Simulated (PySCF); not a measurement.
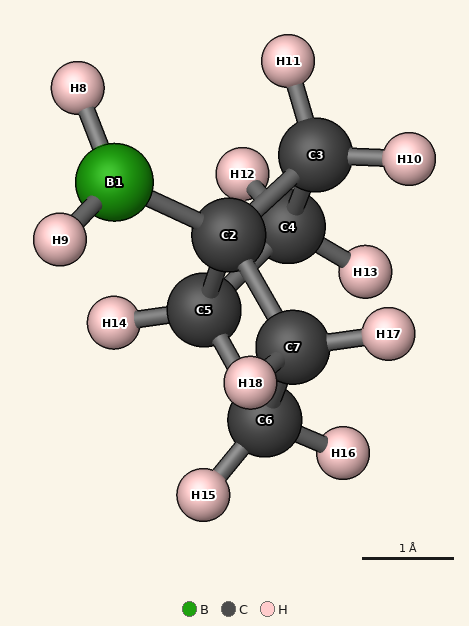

**Figure 1.** The structure as given in the input (ball-and-stick view, seen at a tilt; atoms are numbered from 1 in the order of the input). Bond lengths as drawn: B–C 1.55 Å, B–H 1.17 Å, C–C 1.53 to 1.58 Å and C–H 1.09 Å.

## C$_{6}$H$_{11}$B: NMR shielding calculation

- system: C$_{6}$H$_{11}$B
- method: GIAO PBE0/def2-SVPD NMR shielding, non-relativistic, gas phase (PySCF 2.14.0)

Some settings of this run were made unusual or wrong on purpose. The geometry comes from this level: GFN2-xTB. Figures and captions count atoms from 1; the log counts them from 0 in places.

**The input**
```
{"job": {"kind": "nmr", "xc": "PBE0", "basis": "def2-SVPD", "pop": true, "scf": {"guess": "random", "max_cycle": 98}}, "charge": 0, "multiplicity": 1}
B      0.644962    -2.010829    -0.360120
C      0.197681    -0.641204     0.204325
C     -1.227782    -0.426112     0.762719
C     -1.536176     0.604261    -0.332761
C     -0.122686     0.448304    -0.895294
C      0.923549     1.379133    -0.281466
C      1.214802     0.348142     0.818267
H     -0.152178    -2.822059    -0.636649
H      1.774758    -2.211625    -0.590415
H     -1.253226    -0.035768     1.778848
H     -1.851487    -1.316275     0.715227
H     -2.315048     0.285578    -1.023476
H     -1.772696     1.607773     0.020761
H     -0.035126     0.242322    -1.959589
H      1.771406     1.568378    -0.937603
H      0.529297     2.334779     0.063467
H      0.962887     0.672770     1.826571
H      2.238302    -0.021252     0.815530
```

The first line tells a small driver script what to run in PySCF; the rest is the geometry in Å.

Run on 1 CPU thread, shared host.

Run as:
```bash
OMP_NUM_THREADS=1 python <driver script> task.json out
```

**What the program printed**
```
start from random orthonormal orbitals
final grid: 137552 points
cycle   1  E = -204.2325228792  dE = -1.892e+02  |g| = 1.051e+01  |ddm| = 1.930e+04
cycle   2  E = -150.3359916865  dE =  5.390e+01  |g| = 1.028e+01  |ddm| = 1.124e+03
cycle   3  E = -232.9502229422  dE = -8.261e+01  |g| = 7.260e+00  |ddm| = 1.093e+03
cycle   4  E = -240.8051315821  dE = -7.855e+00  |g| = 6.706e+00  |ddm| = 9.309e+01
cycle   5  E = -258.2470505009  dE = -1.744e+01  |g| = 2.053e+00  |ddm| = 4.176e+01
cycle   6  E = -259.3073653271  dE = -1.060e+00  |g| = 9.204e-01  |ddm| = 1.007e+01
cycle   7  E = -259.4932884633  dE = -1.859e-01  |g| = 3.709e-01  |ddm| = 3.177e+00
cycle   8  E = -259.5287310059  dE = -3.544e-02  |g| = 7.439e-02  |ddm| = 1.002e+00
cycle   9  E = -259.5299204208  dE = -1.189e-03  |g| = 2.927e-02  |ddm| = 2.714e-01
cycle  10  E = -259.5301366662  dE = -2.162e-04  |g| = 1.155e-02  |ddm| = 1.018e-01
cycle  11  E = -259.5301688881  dE = -3.222e-05  |g| = 3.558e-03  |ddm| = 3.265e-02
cycle  12  E = -259.5301718509  dE = -2.963e-06  |g| = 1.086e-03  |ddm| = 1.471e-02
cycle  13  E = -259.5301721352  dE = -2.844e-07  |g| = 2.723e-04  |ddm| = 2.957e-03
cycle  14  E = -259.5301721544  dE = -1.919e-08  |g| = 5.089e-05  |ddm| = 8.171e-04
cycle  15  E = -259.5301721552  dE = -7.786e-10  |g| = 1.768e-05  |ddm| = 1.803e-04
converged SCF energy = -259.5301721552

GIAO shielding tensors (ppm)
atom      isotropic    diamagn.    paramagn.     s11        s22        s33       span
  0 B       29.594     231.304    -201.710    -32.022     -0.580    121.384    153.406
  1 C      152.020     237.521     -85.501    111.866    150.824    193.371     81.505
  2 C      163.014     236.934     -73.920    138.281    168.776    181.983     43.702
  3 C      169.761     236.238     -66.477    152.007    171.989    185.287     33.280
  4 C      161.401     228.716     -67.316    139.868    161.258    183.076     43.208
  5 C      169.717     236.262     -66.544    151.981    172.017    185.155     33.174
  6 C      163.031     236.915     -73.884    138.307    168.695    182.092     43.785
  7 H       24.258      34.832     -10.574     17.138     27.243     28.394     11.256
  8 H       24.258      34.838     -10.579     17.134     27.243     28.397     11.263
  9 H       29.565      26.464       3.101     26.795     27.985     33.915      7.120
 10 H       28.995      29.567      -0.573     25.980     26.822     34.181      8.201
 11 H       29.317      27.814       1.504     26.327     27.030     34.594      8.267
 12 H       29.752      27.231       2.520     26.947     27.699     34.608      7.661
 13 H       29.155      42.194     -13.039     25.595     28.890     32.981      7.386
 14 H       29.318      27.769       1.548     26.336     27.026     34.591      8.255
 15 H       29.760      27.189       2.571     26.946     27.696     34.639      7.694
 16 H       29.554      26.343       3.211     26.791     27.996     33.875      7.083
 17 H       28.994      29.694      -0.700     25.972     26.822     34.187      8.215
```

**Outcome**

- outcome: converged
- total energy: −259.530172 hartree
- HOMO: −7.52 eV
- LUMO: −1.28 eV
- dipole moment: 0.97 D
- isotropic shielding, B: 29.6 ppm
- isotropic shielding, C: 152.0 to 169.8 ppm
- isotropic shielding, H: 24.3 to 29.8 ppm
- wall time: 42 s
- peak memory: 0.84 GiB

Some settings of this run were drawn to be unusual or wrong. It converged; results that depend on the unusual settings are not reference values.

Hardware: one thread of Intel Xeon 6975P-C. The machine was shared with other jobs.
